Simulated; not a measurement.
# Layer-resolved density of states of YCl₃ bilayer

The density of states of YCl₃ bilayer, projected onto the atoms of each layer (r²SCAN-D4, 6 × 6 k-points in the plane). Symbols along the top name the layers, the dashed line is the valence edge. The brightest or darkest 1 % of values share one colour.

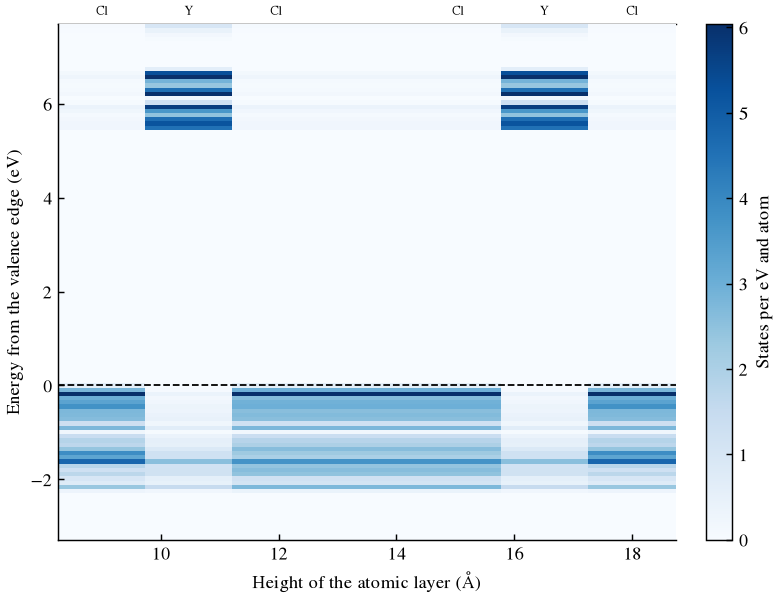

On this mesh of k-points the gap is 5.47 eV, and no layer has states in it. In the top 1 eV of the valence band the Cl layers at 9.0, 12.0, 15.0 and 18.0 Å have the most states per atom (2.68 per eV), in the lowest 1 eV of the conduction band the Y layers at 10.5 and 16.5 Å (3.70). The sheet is a model: the run doesn't tell whether it can be made.

Unless a measurement is named, the values are calculated.

Measured cost: 5.1 min on 4 threads of Arm Neoverse N1, shared host (SCF, bands and DOS, r2SCAN-D4, YCl3, 16 atoms, k-mesh 6×6×1, cutoff 500 eV).
